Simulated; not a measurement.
## Molecular dynamics of CH3FOSi (part 1 of 4)

CH3FOSi, computed with UKS PBE/def2-SVP.

It belongs to a series of runs on one base structure; here: dynamics from the highest image of the converged band.

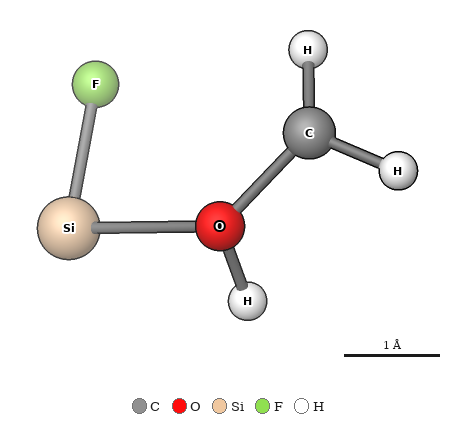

Figure 1. The starting structure (ball-and-stick view, seen at a tilt). Bond lengths as drawn: C–H 1.10 Å, C–O 1.39 Å, F–Si 1.66 Å, H–O 1.04 Å and O–Si 1.96 Å.

Input file
```yaml
crystal:
  periodic: [false, false, false]
  atoms:
    - { symbol: C, position_ang: [-0.238611, -0.209394, 1.071096] }
    - { symbol: O, position_ang: [0.321865, 0.640759, 0.12293] }
    - { symbol: Si, position_ang: [1.049184, 0.345274, -1.670188] }
    - { symbol: F, position_ang: [0.588138, -1.25059, -1.720136] }
    - { symbol: H, position_ang: [-0.52118, -1.20482, 0.696656] }
    - { symbol: H, position_ang: [-0.831907, 0.312475, 1.834548] }
    - { symbol: H, position_ang: [-0.306389, 1.298297, -0.380507] }
magnetization:
  spin_polarized: true
basis:
  gaussian: { orbitals: def2-SVP }
hamiltonian:
  xc: pbe
md:
  timestep: 0.5
  n_steps: 200
  ensemble: nve
  temperature: 300.0
  initial_velocities: maxwell_boltzmann
  seed: 8724
```

Launch command:
```bash
dft run input.yaml --threads 2 --pin off --max-ram 3072MiB --backend cpu --events-out ev --progress --plain --runs-dir out
```

Output
```
Engine: dft, aarch64-unknown-linux-gnu
Functional definition: PBE
  parameter kappa = 0.804
  parameter beta = 0.06672455060314922
  exchange = pbe_x(kappa = kappa, mu = beta*pi^2/3)
  correlation = pbe_c(beta = beta)
819 factors; their error is unknown
mean field evaluation 1: about -13695.3605 eV, gradient 4.7e1 eV
mean field evaluation 2: about -13564.7193 eV, gradient 1.3e2 eV
mean field evaluation 4: about -13690.1171 eV, gradient 4.2e1 eV
mean field evaluation 8: about -13707.5742 eV, gradient 1.8e0 eV
mean field evaluation 16: about -13707.5476 eV, gradient 2.6e-3 eV
mean field evaluation 32: about -13703.7513 eV, gradient 1.5e1 eV
mean field -13707.61383787 eV, -503.7455171872 hartree, gradient 1.8e-5 eV, S^2 0.427919; 5 other end points of the search recorded, 0 dependent functions left out
the calculation of the forces begins
reference -13707.61386844 eV, -503.7455183107 hartree; 20, 20 occupied and 55, 55 virtual orbitals, 819 factors
md step     0: t =     0.00 fs  T =   300.0 K  F+E_penalty+E_count = -13707.61383787 eV  E_kin = 0.193890 eV  conserved = -13707.41994787 eV  (115 SCF iters)
these checks for a lower state are left out or cut short: starts, cluster_reference, orbital_swaps, neighbouring_geometries, increment
819 factors; their error is unknown
mean field -13707.61052311 eV, -503.7453953721 hartree, gradient 2.3e-5 eV, S^2 0.445493; 0 other end points of the search recorded, 0 dependent functions left out
the calculation of the forces begins
reference -13707.61055371 eV, -503.7453964966 hartree; 20, 20 occupied and 55, 55 virtual orbitals, 819 factors
md step     1: t =     0.50 fs  T =   295.0 K  F+E_penalty+E_count = -13707.61052311 eV  E_kin = 0.190635 eV  conserved = -13707.41988842 eV  (36 SCF iters)
[... from here on the SCF iterations and repeated set-up lines of each step are left out, up to the last step ...]
md step     2: t =     1.00 fs  T =   281.2 K  F+E_penalty+E_count = -13707.60146542 eV  E_kin = 0.181753 eV  conserved = -13707.41971245 eV  (36 SCF iters)
md step     3: t =     1.50 fs  T =   262.9 K  F+E_penalty+E_count = -13707.58940798 eV  E_kin = 0.169935 eV  conserved = -13707.41947340 eV  (36 SCF iters)
md step     4: t =     2.00 fs  T =   245.7 K  F+E_penalty+E_count = -13707.57803991 eV  E_kin = 0.158782 eV  conserved = -13707.41925817 eV  (36 SCF iters)
md step     5: t =     2.50 fs  T =   234.4 K  F+E_penalty+E_count = -13707.57066272 eV  E_kin = 0.151510 eV  conserved = -13707.41915249 eV  (36 SCF iters)
md step     6: t =     3.00 fs  T =   231.6 K  F+E_penalty+E_count = -13707.56889304 eV  E_kin = 0.149693 eV  conserved = -13707.41919954 eV  (36 SCF iters)
md step     7: t =     3.50 fs  T =   236.2 K  F+E_penalty+E_count = -13707.57201586 eV  E_kin = 0.152638 eV  conserved = -13707.41937753 eV  (36 SCF iters)
md step     8: t =     4.00 fs  T =   244.0 K  F+E_penalty+E_count = -13707.57732326 eV  E_kin = 0.157713 eV  conserved = -13707.41961021 eV  (35 SCF iters)
md step     9: t =     4.50 fs  T =   249.8 K  F+E_penalty+E_count = -13707.58127809 eV  E_kin = 0.161474 eV  conserved = -13707.41980394 eV  (35 SCF iters)
md step    10: t =     5.00 fs  T =   249.2 K  F+E_penalty+E_count = -13707.58094879 eV  E_kin = 0.161061 eV  conserved = -13707.41988812 eV  (36 SCF iters)
md step    11: t =     5.50 fs  T =   240.2 K  F+E_penalty+E_count = -13707.57510611 eV  E_kin = 0.155268 eV  conserved = -13707.41983790 eV  (36 SCF iters)
md step    12: t =     6.00 fs  T =   224.3 K  F+E_penalty+E_count = -13707.56461633 eV  E_kin = 0.144940 eV  conserved = -13707.41967626 eV  (36 SCF iters)
md step    13: t =     6.50 fs  T =   205.2 K  F+E_penalty+E_count = -13707.55208882 eV  E_kin = 0.132629 eV  conserved = -13707.41946026 eV  (36 SCF iters)
md step    14: t =     7.00 fs  T =   188.3 K  F+E_penalty+E_count = -13707.54098259 eV  E_kin = 0.121722 eV  conserved = -13707.41926019 eV  (36 SCF iters)
md step    15: t =     7.50 fs  T =   178.5 K  F+E_penalty+E_count = -13707.53449725 eV  E_kin = 0.115359 eV  conserved = -13707.41913806 eV  (36 SCF iters)
md step    16: t =     8.00 fs  T =   178.7 K  F+E_penalty+E_count = -13707.53459251 eV  E_kin = 0.115462 eV  conserved = -13707.41913006 eV  (35 SCF iters)
md step    17: t =     8.50 fs  T =   189.0 K  F+E_penalty+E_count = -13707.54141391 eV  E_kin = 0.122176 eV  conserved = -13707.41923810 eV  (35 SCF iters)
md step    18: t =     9.00 fs  T =   207.1 K  F+E_penalty+E_count = -13707.55326287 eV  E_kin = 0.133831 eV  conserved = -13707.41943180 eV  (35 SCF iters)
md step    19: t =     9.50 fs  T =   228.1 K  F+E_penalty+E_count = -13707.56708515 eV  E_kin = 0.147428 eV  conserved = -13707.41965753 eV  (35 SCF iters)
md step    20: t =    10.00 fs  T =   246.8 K  F+E_penalty+E_count = -13707.57933462 eV  E_kin = 0.159485 eV  conserved = -13707.41984996 eV  (35 SCF iters)
md step    21: t =    10.50 fs  T =   258.5 K  F+E_penalty+E_count = -13707.58702023 eV  E_kin = 0.167076 eV  conserved = -13707.41994464 eV  (35 SCF iters)
md step    22: t =    11.00 fs  T =   261.2 K  F+E_penalty+E_count = -13707.58871698 eV  E_kin = 0.168821 eV  conserved = -13707.41989585 eV  (35 SCF iters)
md step    23: t =    11.50 fs  T =   256.2 K  F+E_penalty+E_count = -13707.58525104 eV  E_kin = 0.165551 eV  conserved = -13707.41970007 eV  (35 SCF iters)
md step    24: t =    12.00 fs  T =   248.0 K  F+E_penalty+E_count = -13707.57969509 eV  E_kin = 0.160277 eV  conserved = -13707.41941833 eV  (35 SCF iters)
md step    25: t =    12.50 fs  T =   243.2 K  F+E_penalty+E_count = -13707.57637806 eV  E_kin = 0.157206 eV  conserved = -13707.41917191 eV  (35 SCF iters)
md step    26: t =    13.00 fs  T =   247.4 K  F+E_penalty+E_count = -13707.57901864 eV  E_kin = 0.159925 eV  conserved = -13707.41909360 eV  (35 SCF iters)
md step    27: t =    13.50 fs  T =   262.3 K  F+E_penalty+E_count = -13707.58874515 eV  E_kin = 0.169498 eV  conserved = -13707.41924753 eV  (35 SCF iters)
md step    28: t =    14.00 fs  T =   284.1 K  F+E_penalty+E_count = -13707.60318258 eV  E_kin = 0.183608 eV  conserved = -13707.41957484 eV  (35 SCF iters)
md step    29: t =    14.50 fs  T =   305.5 K  F+E_penalty+E_count = -13707.61737252 eV  E_kin = 0.197453 eV  conserved = -13707.41991959 eV  (35 SCF iters)
md step    30: t =    15.00 fs  T =   318.7 K  F+E_penalty+E_count = -13707.62612818 eV  E_kin = 0.206007 eV  conserved = -13707.42012103 eV  (35 SCF iters)
md step    31: t =    15.50 fs  T =   319.3 K  F+E_penalty+E_count = -13707.62646877 eV  E_kin = 0.206369 eV  conserved = -13707.42009967 eV  (35 SCF iters)
md step    32: t =    16.00 fs  T =   307.9 K  F+E_penalty+E_count = -13707.61885032 eV  E_kin = 0.198969 eV  conserved = -13707.41988159 eV  (35 SCF iters)
md step    33: t =    16.50 fs  T =   289.7 K  F+E_penalty+E_count = -13707.60679118 eV  E_kin = 0.187225 eV  conserved = -13707.41956582 eV  (35 SCF iters)
md step    34: t =    17.00 fs  T =   272.4 K  F+E_penalty+E_count = -13707.59534467 eV  E_kin = 0.176071 eV  conserved = -13707.41927341 eV  (35 SCF iters)
md step    35: t =    17.50 fs  T =   263.2 K  F+E_penalty+E_count = -13707.58920084 eV  E_kin = 0.170097 eV  conserved = -13707.41910349 eV  (34 SCF iters)
md step    36: t =    18.00 fs  T =   266.1 K  F+E_penalty+E_count = -13707.59110504 eV  E_kin = 0.171997 eV  conserved = -13707.41910842 eV  (34 SCF iters)
md step    37: t =    18.50 fs  T =   281.2 K  F+E_penalty+E_count = -13707.60101064 eV  E_kin = 0.181725 eV  conserved = -13707.41928522 eV  (35 SCF iters)
md step    38: t =    19.00 fs  T =   304.1 K  F+E_penalty+E_count = -13707.61612057 eV  E_kin = 0.196542 eV  conserved = -13707.41957902 eV  (35 SCF iters)
md step    39: t =    19.50 fs  T =   327.8 K  F+E_penalty+E_count = -13707.63176835 eV  E_kin = 0.211873 eV  conserved = -13707.41989491 eV  (34 SCF iters)
md step    40: t =    20.00 fs  T =   344.8 K  F+E_penalty+E_count = -13707.64294258 eV  E_kin = 0.222826 eV  conserved = -13707.42011676 eV  (34 SCF iters)
md step    41: t =    20.50 fs  T =   349.7 K  F+E_penalty+E_count = -13707.64612169 eV  E_kin = 0.225980 eV  conserved = -13707.42014129 eV  (33 SCF iters)
md step    42: t =    21.00 fs  T =   341.9 K  F+E_penalty+E_count = -13707.64086860 eV  E_kin = 0.220942 eV  conserved = -13707.41992693 eV  (34 SCF iters)
md step    43: t =    21.50 fs  T =   326.3 K  F+E_penalty+E_count = -13707.63042077 eV  E_kin = 0.210879 eV  conserved = -13707.41954187 eV  (34 SCF iters)
md step    44: t =    22.00 fs  T =   311.7 K  F+E_penalty+E_count = -13707.62059624 eV  E_kin = 0.201433 eV  conserved = -13707.41916296 eV  (34 SCF iters)
md step    45: t =    22.50 fs  T =   306.5 K  F+E_penalty+E_count = -13707.61710218 eV  E_kin = 0.198111 eV  conserved = -13707.41899084 eV  (35 SCF iters)
md step    46: t =    23.00 fs  T =   314.8 K  F+E_penalty+E_count = -13707.62254371 eV  E_kin = 0.203423 eV  conserved = -13707.41912056 eV  (35 SCF iters)
md step    47: t =    23.50 fs  T =   333.5 K  F+E_penalty+E_count = -13707.63501568 eV  E_kin = 0.215540 eV  conserved = -13707.41947525 eV  (35 SCF iters)
md step    48: t =    24.00 fs  T =   354.9 K  F+E_penalty+E_count = -13707.64923220 eV  E_kin = 0.229368 eV  conserved = -13707.41986399 eV  (35 SCF iters)
md step    49: t =    24.50 fs  T =   370.2 K  F+E_penalty+E_count = -13707.65936734 eV  E_kin = 0.239261 eV  conserved = -13707.42010651 eV  (35 SCF iters)
md step    50: t =    25.00 fs  T =   373.9 K  F+E_penalty+E_count = -13707.66179285 eV  E_kin = 0.241672 eV  conserved = -13707.42012076 eV  (34 SCF iters)
md step    51: t =    25.50 fs  T =   365.8 K  F+E_penalty+E_count = -13707.65637918 eV  E_kin = 0.236448 eV  conserved = -13707.41993168 eV  (34 SCF iters)
md step    52: t =    26.00 fs  T =   350.5 K  F+E_penalty+E_count = -13707.64615607 eV  E_kin = 0.226524 eV  conserved = -13707.41963196 eV  (35 SCF iters)
md step    53: t =    26.50 fs  T =   335.1 K  F+E_penalty+E_count = -13707.63589034 eV  E_kin = 0.216556 eV  conserved = -13707.41933460 eV  (35 SCF iters)
md step    54: t =    27.00 fs  T =   326.7 K  F+E_penalty+E_count = -13707.63030148 eV  E_kin = 0.211162 eV  conserved = -13707.41913899 eV  (35 SCF iters)
md step    55: t =    27.50 fs  T =   330.1 K  F+E_penalty+E_count = -13707.63247862 eV  E_kin = 0.213371 eV  conserved = -13707.41910727 eV  (35 SCF iters)
md step    56: t =    28.00 fs  T =   346.0 K  F+E_penalty+E_count = -13707.64288753 eV  E_kin = 0.223637 eV  conserved = -13707.41925007 eV  (34 SCF iters)
md step    57: t =    28.50 fs  T =   370.9 K  F+E_penalty+E_count = -13707.65920760 eV  E_kin = 0.239686 eV  conserved = -13707.41952114 eV  (35 SCF iters)
md step    58: t =    29.00 fs  T =   398.0 K  F+E_penalty+E_count = -13707.67707628 eV  E_kin = 0.257250 eV  conserved = -13707.41982612 eV  (34 SCF iters)
md step    59: t =    29.50 fs  T =   420.1 K  F+E_penalty+E_count = -13707.69158834 eV  E_kin = 0.271540 eV  conserved = -13707.42004839 eV  (34 SCF iters)
md step    60: t =    30.00 fs  T =   431.7 K  F+E_penalty+E_count = -13707.69912173 eV  E_kin = 0.279028 eV  conserved = -13707.42009342 eV  (35 SCF iters)
md step    61: t =    30.50 fs  T =   431.5 K  F+E_penalty+E_count = -13707.69880121 eV  E_kin = 0.278863 eV  conserved = -13707.41993778 eV  (35 SCF iters)
md step    62: t =    31.00 fs  T =   422.7 K  F+E_penalty+E_count = -13707.69285475 eV  E_kin = 0.273199 eV  conserved = -13707.41965537 eV  (34 SCF iters)
md step    63: t =    31.50 fs  T =   411.7 K  F+E_penalty+E_count = -13707.68549822 eV  E_kin = 0.266111 eV  conserved = -13707.41938768 eV  (125 SCF iters)
md step    64: t =    32.00 fs  T =   404.7 K  F+E_penalty+E_count = -13707.68081561 eV  E_kin = 0.261553 eV  conserved = -13707.41926263 eV  (35 SCF iters)
md step    65: t =    32.50 fs  T =   404.6 K  F+E_penalty+E_count = -13707.68082822 eV  E_kin = 0.261507 eV  conserved = -13707.41932130 eV  (35 SCF iters)
md step    66: t =    33.00 fs  T =   410.5 K  F+E_penalty+E_count = -13707.68482746 eV  E_kin = 0.265318 eV  conserved = -13707.41950991 eV  (35 SCF iters)
md step    67: t =    33.50 fs  T =   418.4 K  F+E_penalty+E_count = -13707.69011965 eV  E_kin = 0.270390 eV  conserved = -13707.41973008 eV  (35 SCF iters)
md step    68: t =    34.00 fs  T =   423.3 K  F+E_penalty+E_count = -13707.69348038 eV  E_kin = 0.273586 eV  conserved = -13707.41989487 eV  (35 SCF iters)
md step    69: t =    34.50 fs  T =   421.7 K  F+E_penalty+E_count = -13707.69248392 eV  E_kin = 0.272527 eV  conserved = -13707.41995727 eV  (35 SCF iters)
md step    70: t =    35.00 fs  T =   412.1 K  F+E_penalty+E_count = -13707.68624666 eV  E_kin = 0.266334 eV  conserved = -13707.41991260 eV  (35 SCF iters)
md step    71: t =    35.50 fs  T =   395.7 K  F+E_penalty+E_count = -13707.67551487 eV  E_kin = 0.255726 eV  conserved = -13707.41978933 eV  (35 SCF iters)
md step    72: t =    36.00 fs  T =   375.4 K  F+E_penalty+E_count = -13707.66223055 eV  E_kin = 0.242595 eV  conserved = -13707.41963530 eV  (35 SCF iters)
md step    73: t =    36.50 fs  T =   354.8 K  F+E_penalty+E_count = -13707.64878356 eV  E_kin = 0.229279 eV  conserved = -13707.41950460 eV  (35 SCF iters)
md step    74: t =    37.00 fs  T =   336.9 K  F+E_penalty+E_count = -13707.63717041 eV  E_kin = 0.217729 eV  conserved = -13707.41944184 eV  (35 SCF iters)
md step    75: t =    37.50 fs  T =   323.1 K  F+E_penalty+E_count = -13707.62829893 eV  E_kin = 0.208830 eV  conserved = -13707.41946938 eV  (35 SCF iters)
md step    76: t =    38.00 fs  T =   312.7 K  F+E_penalty+E_count = -13707.62166635 eV  E_kin = 0.202093 eV  conserved = -13707.41957362 eV  (35 SCF iters)
md step    77: t =    38.50 fs  T =   303.1 K  F+E_penalty+E_count = -13707.61559932 eV  E_kin = 0.195897 eV  conserved = -13707.41970276 eV  (35 SCF iters)
md step    78: t =    39.00 fs  T =   291.3 K  F+E_penalty+E_count = -13707.60806690 eV  E_kin = 0.188281 eV  conserved = -13707.41978541 eV  (35 SCF iters)
md step    79: t =    39.50 fs  T =   275.4 K  F+E_penalty+E_count = -13707.59777015 eV  E_kin = 0.178001 eV  conserved = -13707.41976940 eV  (35 SCF iters)
md step    80: t =    40.00 fs  T =   255.7 K  F+E_penalty+E_count = -13707.58491343 eV  E_kin = 0.165251 eV  conserved = -13707.41966272 eV  (35 SCF iters)
md step    81: t =    40.50 fs  T =   234.5 K  F+E_penalty+E_count = -13707.57106911 eV  E_kin = 0.151531 eV  conserved = -13707.41953797 eV  (35 SCF iters)
md step    82: t =    41.00 fs  T =   214.5 K  F+E_penalty+E_count = -13707.55810045 eV  E_kin = 0.138621 eV  conserved = -13707.41947989 eV  (35 SCF iters)
md step    83: t =    41.50 fs  T =   197.1 K  F+E_penalty+E_count = -13707.54692048 eV  E_kin = 0.127407 eV  conserved = -13707.41951303 eV  (36 SCF iters)
md step    84: t =    42.00 fs  T =   181.9 K  F+E_penalty+E_count = -13707.53712136 eV  E_kin = 0.117539 eV  conserved = -13707.41958224 eV  (36 SCF iters)
md step    85: t =    42.50 fs  T =   167.3 K  F+E_penalty+E_count = -13707.52775356 eV  E_kin = 0.108146 eV  conserved = -13707.41960792 eV  (36 SCF iters)
md step    86: t =    43.00 fs  T =   153.1 K  F+E_penalty+E_count = -13707.51847807 eV  E_kin = 0.098922 eV  conserved = -13707.41955636 eV  (35 SCF iters)
md step    87: t =    43.50 fs  T =   140.2 K  F+E_penalty+E_count = -13707.51008037 eV  E_kin = 0.090622 eV  conserved = -13707.41945794 eV  (36 SCF iters)
md step    88: t =    44.00 fs  T =   131.0 K  F+E_penalty+E_count = -13707.50404550 eV  E_kin = 0.084673 eV  conserved = -13707.41937240 eV  (35 SCF iters)
md step    89: t =    44.50 fs  T =   127.4 K  F+E_penalty+E_count = -13707.50167540 eV  E_kin = 0.082331 eV  conserved = -13707.41934437 eV  (36 SCF iters)
md step    90: t =    45.00 fs  T =   130.0 K  F+E_penalty+E_count = -13707.50340419 eV  E_kin = 0.084021 eV  conserved = -13707.41938290 eV  (35 SCF iters)
md step    91: t =    45.50 fs  T =   137.9 K  F+E_penalty+E_count = -13707.50862344 eV  E_kin = 0.089152 eV  conserved = -13707.41947113 eV  (35 SCF iters)
md step    92: t =    46.00 fs  T =   149.1 K  F+E_penalty+E_count = -13707.51591627 eV  E_kin = 0.096333 eV  conserved = -13707.41958342 eV  (35 SCF iters)
md step    93: t =    46.50 fs  T =   160.5 K  F+E_penalty+E_count = -13707.52345727 eV  E_kin = 0.103762 eV  conserved = -13707.41969556 eV  (36 SCF iters)
md step    94: t =    47.00 fs  T =   169.6 K  F+E_penalty+E_count = -13707.52942384 eV  E_kin = 0.109640 eV  conserved = -13707.41978334 eV  (36 SCF iters)
md step    95: t =    47.50 fs  T =   174.2 K  F+E_penalty+E_count = -13707.53241885 eV  E_kin = 0.112601 eV  conserved = -13707.41981752 eV  (35 SCF iters)
md step    96: t =    48.00 fs  T =   173.6 K  F+E_penalty+E_count = -13707.53194840 eV  E_kin = 0.112180 eV  conserved = -13707.41976857 eV  (35 SCF iters)
md step    97: t =    48.50 fs  T =   169.0 K  F+E_penalty+E_count = -13707.52886647 eV  E_kin = 0.109240 eV  conserved = -13707.41962658 eV  (36 SCF iters)
md step    98: t =    49.00 fs  T =   164.1 K  F+E_penalty+E_count = -13707.52547199 eV  E_kin = 0.106042 eV  conserved = -13707.41943008 eV  (35 SCF iters)
md step    99: t =    49.50 fs  T =   163.4 K  F+E_penalty+E_count = -13707.52485036 eV  E_kin = 0.105576 eV  conserved = -13707.41927390 eV  (35 SCF iters)
md step   100: t =    50.00 fs  T =   170.4 K  F+E_penalty+E_count = -13707.52939790 eV  E_kin = 0.110133 eV  conserved = -13707.41926524 eV  (35 SCF iters)
md step   101: t =    50.50 fs  T =   185.3 K  F+E_penalty+E_count = -13707.53921849 eV  E_kin = 0.119775 eV  conserved = -13707.41944367 eV  (36 SCF iters)
md step   102: t =    51.00 fs  T =   204.0 K  F+E_penalty+E_count = -13707.55156368 eV  E_kin = 0.131829 eV  conserved = -13707.41973500 eV  (35 SCF iters)
md step   103: t =    51.50 fs  T =   219.7 K  F+E_penalty+E_count = -13707.56196722 eV  E_kin = 0.141976 eV  conserved = -13707.41999123 eV  (35 SCF iters)
md step   104: t =    52.00 fs  T =   226.5 K  F+E_penalty+E_count = -13707.56648527 eV  E_kin = 0.146402 eV  conserved = -13707.42008322 eV  (36 SCF iters)
md step   105: t =    52.50 fs  T =   222.4 K  F+E_penalty+E_count = -13707.56367759 eV  E_kin = 0.143708 eV  conserved = -13707.41996927 eV  (35 SCF iters)
md step   106: t =    53.00 fs  T =   209.8 K  F+E_penalty+E_count = -13707.55528235 eV  E_kin = 0.135580 eV  conserved = -13707.41970196 eV  (35 SCF iters)
md step   107: t =    53.50 fs  T =   195.0 K  F+E_penalty+E_count = -13707.54543089 eV  E_kin = 0.126038 eV  conserved = -13707.41939243 eV  (36 SCF iters)
```

The PBE/def2-SVP dynamics run behind this (7 atoms in its input) took 5.9 min of wall time on 2 threads of Arm Neoverse V1, with a peak memory of 0.14 GiB. The host was shared, so the time is rough. The program was a development build.
